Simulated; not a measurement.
# Layer-resolved density of states of nine layers of HfO₂(110)

The density of states of nine layers of HfO₂(110), projected onto the atoms of each layer (LDA, 8 × 6 k-points in the plane). Symbols along the top name the layers, the dashed line is the valence edge. The brightest or darkest 1 % of values share one colour.

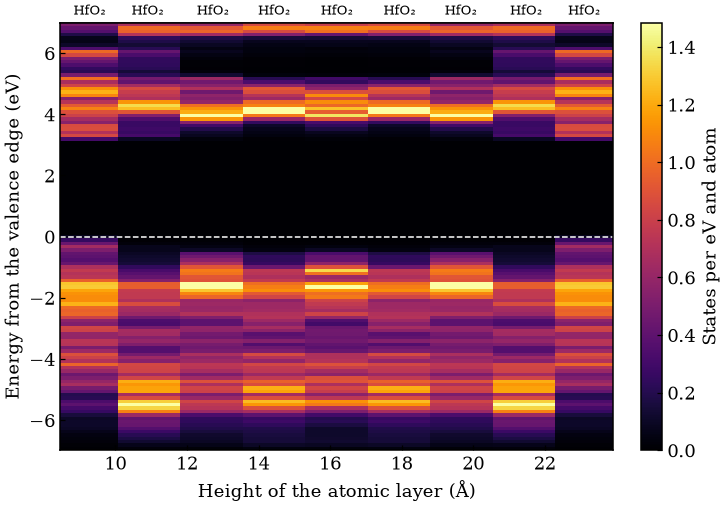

On this mesh of k-points the gap is 3.15 eV, and no layer has states in it. Spin–orbit coupling is left out.

Unless a measurement is named, the values are calculated.

Run time: 18 min on 4 threads of Arm Neoverse V1, shared host (relaxation of atoms and DOS, LDA, HfO2, 27 atoms, k-mesh 8×6×1, cutoff 420 eV).
